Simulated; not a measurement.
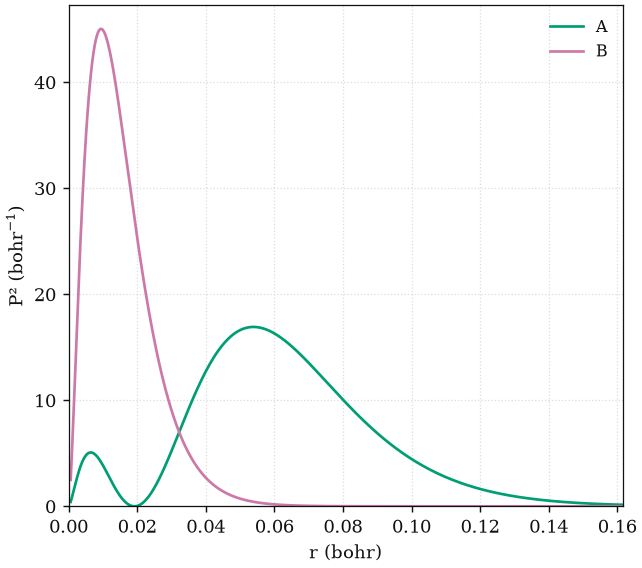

Po⁸⁰⁺ (Z = 84, 4 electrons) in the configuration [He] 2s2. Level of theory: Dirac Kohn-Sham, LB94 model potential, spin-unpolarised, spherical densities, finite nucleus. Computed with the in-house radial solver.

```
Z 84
configuration [He] 2s2 2p0 3s0
relativity Dirac
functional lda,pw
spin unpolarised
j_filling energy
nucleus finite rms 5.5628 fm
c 137.035999084
```

The plot shows the radial probability densities P² (large components) of 1s and 2s.

### Which curve belongs to which orbital?

A is 2s; B is 1s. 1s: outer maximum at 0.00946 bohr, ⟨r⟩ = 0.0155 bohr, 0 nodes, eigenvalue −104.2 keV; 2s: outer maximum at 0.0541 bohr, ⟨r⟩ = 0.0621 bohr, 1 node, eigenvalue −26.05 keV.

Cost: the run behind this took 0.02 s of wall time on one thread (processor not recorded).
